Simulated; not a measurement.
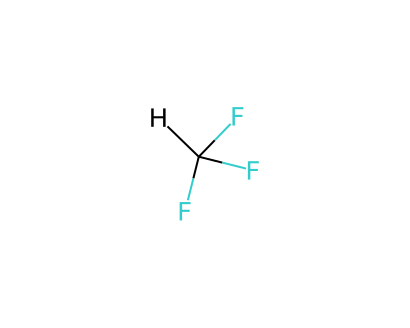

Skeletal drawing of a molecule.

**Transcribe the drawing into SMILES.**

FC(F)F

**What is the molecular formula?**

CHF3.

**An optimisation with PBE0-D4/def2-TZVP gave a structure of which point group?**

C3v.

More results for the same structure follow; atom numbers are the same in all pictures, views and colours differ. Computed geometry: PBE0-D4/def2-TZVP optimisation.

**Geometry**

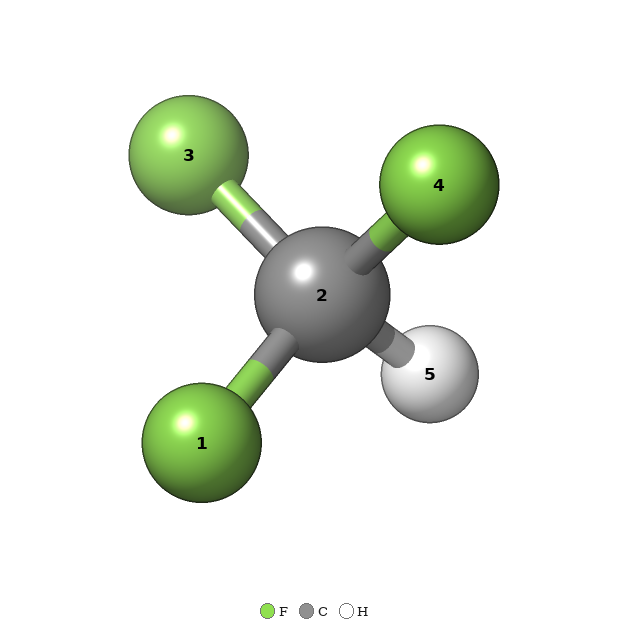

The atoms are numbered.

**Describe the coordination of atom 2.**

C2 has 4 neighbours (F1 at 1.33, F3 at 1.33, F4 at 1.33, H5 at 1.09 Å); the arrangement is tetrahedral.

**Levels of theory compared**

Program: an electronic-structure code.

Tabulate HOMO–LUMO gap (eV), vertical IP (eV) at these levels: B3LYP-D4/def2-TZVPP; PBE-D4/def2-TZVPP; PBE0-D4/def2-TZVPP; r2SCAN-D4/def2-TZVPP; ωB97M-V/def2-TZVPP; ωB97X-V/def2-TZVPP.

```csv
level,HOMO–LUMO gap (eV),vertical IP (eV)
B3LYP-D4/def2-TZVPP,12.64,14.36
PBE-D4/def2-TZVPP,10.56,13.66
PBE0-D4/def2-TZVPP,13.31,14.33
r2SCAN-D4/def2-TZVPP,11.96,13.95
ωB97M-V/def2-TZVPP,17.25,14.49
ωB97X-V/def2-TZVPP,17.81,14.51
```

**Dipole moment**

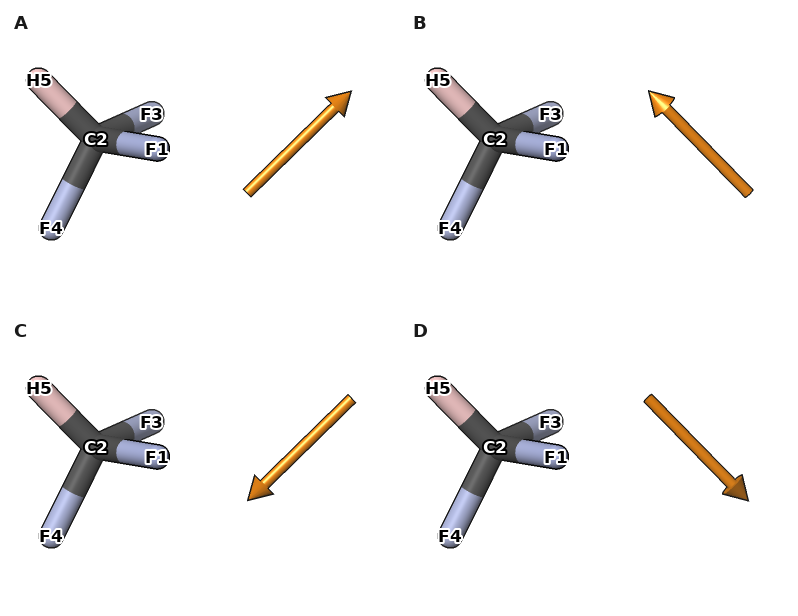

The same molecule four times, each with an arrow. Properties computed with RKS ωB97M-V/def2-TZVPP.

**Which arrow points along the dipole moment, from the negative to the positive end?**

B. The dipole moment is 1.56 D; it points from the side of F1, F3, F4 to the side of H5 (the outermost atoms at the two ends).

**Charges**

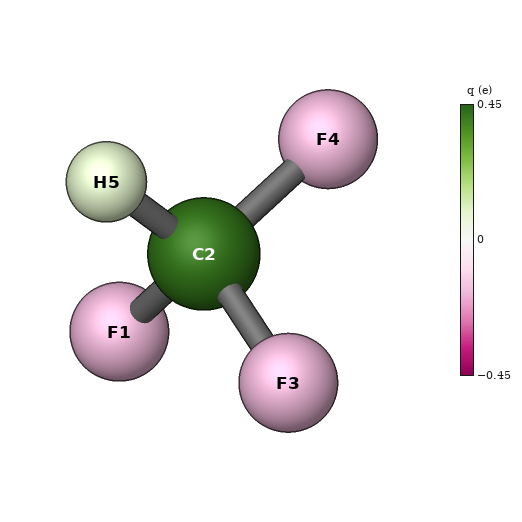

Atoms are coloured by their Mulliken charges. Properties computed with RKS ωB97M-V/def2-TZVPP.

List the Mulliken charges.

| atom | value (e) |
| --- | --- |
| F1 | −0.17 |
| C2 | 0.42 |
| F3 | −0.17 |
| F4 | −0.17 |
| H5 | 0.09 |

Mulliken values depend strongly on the basis set and can even reverse the polarity of a bond.

Timing: 13 timed runs behind this (inputs of 5 atoms) took 0.65 to 12 s of wall time each (median 2.4 s), on 4 threads of Arm Neoverse V2. For example: PBE-D4/def2-TZVPP single point, 0.65 s; B3LYP-D4/def2-TZVPP single point, 0.85 s; PBE0-D4/def2-TZVPP, 1.9 s; B3LYP-D4/def2-TZVPP, 2.7 s; r2SCAN-D4/def2-TZVPP, 8 s; wB97M-V/def2-TZVPP, 12 s. Launch command: `dft run in.yaml --threads 4 --pin off --events-out ev --progress --plain --max-ram 10444MiB`. Each time covers all that its run computed. The hosts were shared, so the times are rough. The program was a development build.
